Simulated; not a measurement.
**CH3FOSSi: density, localisation and related maps**

Input

```
crystal:
  periodic: [false, false, false]
  atoms:
    - {symbol: O, position_ang: [1.362918, -0.273173, -1.002254]}
    - {symbol: C, position_ang: [0.353080, 0.410723, -0.372659]}
    - {symbol: S, position_ang: [0.480317, 0.570262, 1.554006]}
    - {symbol: Si, position_ang: [-0.951464, -0.502752, 0.536630]}
    - {symbol: F, position_ang: [-2.452995, 0.017018, 0.496604]}
    - {symbol: H, position_ang: [2.140622, 0.290532, -1.070298]}
    - {symbol: H, position_ang: [0.145622, 1.402711, -0.771948]}
    - {symbol: H, position_ang: [-0.985899, -1.972423, 0.574021]}
basis:
  gaussian: {orbitals: def2-TZVPP}
hamiltonian: {xc: pbe0, dispersion: d4}
output: {orbitals: {seedname: orbitals}}
```

Run with:

```sh
dft run in.yaml --threads 2 --pin off --events-out ev --progress --plain --max-ram 4352MiB
```

Geometry: PBE0-D4/def2-TZVP.

Theory: RKS PBE0-D4/def2-TZVPP.

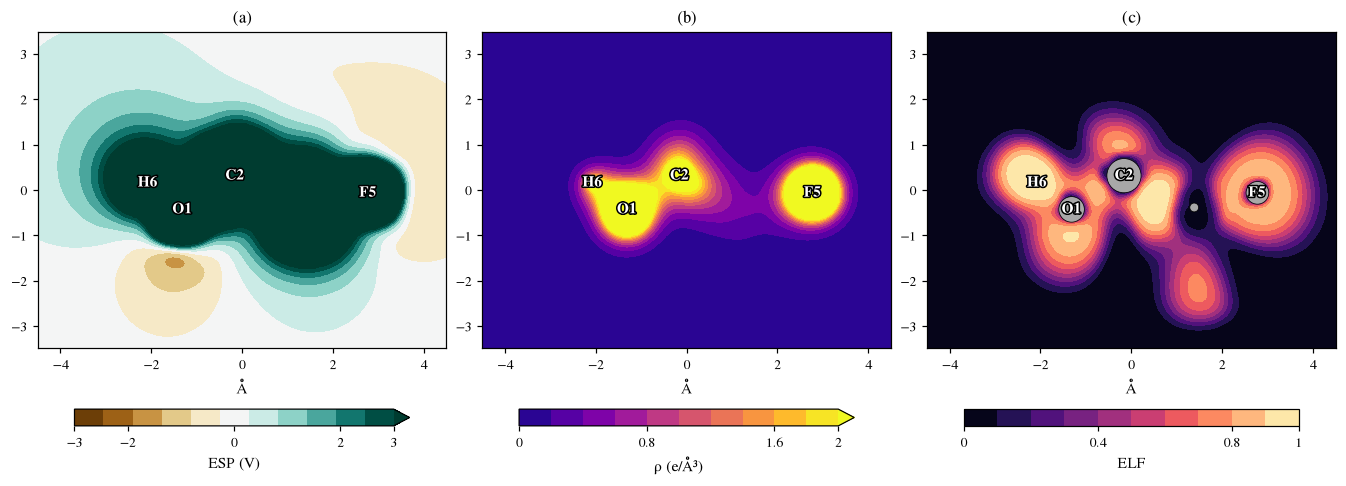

Figure 1. (a) electrostatic potential; (b) total electron density; (c) ELF on the plane of atoms C2, O1 and H6. Grey discs cover the atomic cores in the ELF map.

Q: What does the map show?

A: Atoms in the plane: O, C, F and H. C–O (1.37 Å): the density is about 2.3 e/Å³ at the midpoint, with its minimum of 1.9 e/Å³ about 0.5 Å from C; the ELF peaks at about 0.90 between the atoms, as expected for a shared but strongly polarised pair. O–H (0.96 Å): ρ is about 3.8 e/Å³ halfway; the ELF climbs to about 1 towards the hydrogen, as it does in any bond to H (an ordinary covalent bond to hydrogen). The ELF also peaks beside O1 and F5, away from the bonds: lone-pair regions. In this plane, outside the dense part of the molecule, the potential is most negative (−1.5 V) near O1.

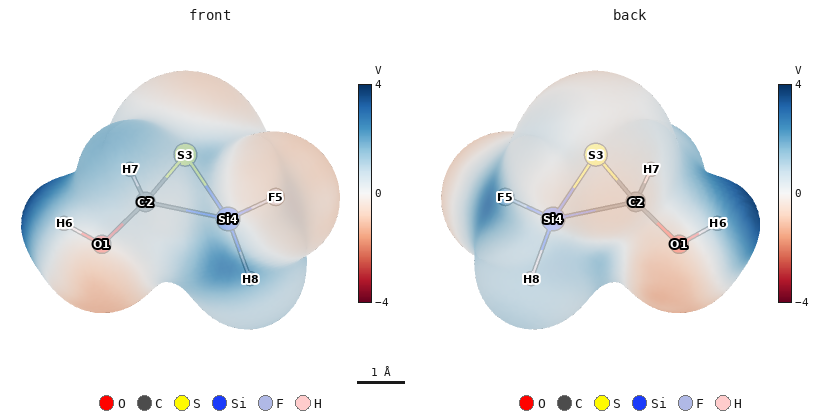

Figure 2. The molecular electrostatic potential painted on the density surface at 0.004 e/bohr³, seen from the front and from behind; the colour scale runs from red (negative) to blue (positive).

Q: Where is the surface potential most negative and most positive?

A: The most negative region (about −1.2 V) lies over O1, the most positive (about +3.6 V) over H6. O1 is a likely acceptor of a hydrogen bond.

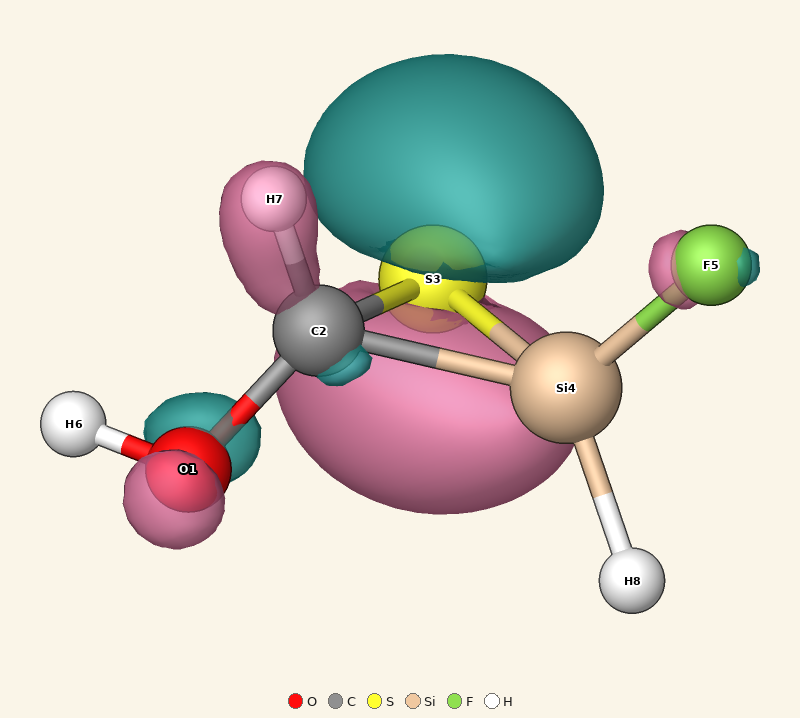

Figure 3. The HOMO at ±0.15 Å⁻³ᐟ² (teal and pink are the two phases), seen across its widest extent.

Q: Where does this orbital lie, and at what energy?

A: Its weight (Hirshfeld) is mainly on S3 (about 75 %) and Si4 (about 10 %); largely a lone pair of S3. Its energy is −7.55 eV.

Timing: the PBE0-D4/def2-TZVPP single point behind this (8 atoms in its input) took 3.1 s (wall time) on 2 threads of AMD EPYC 9B14. The host was shared with other jobs. The program was a development build.
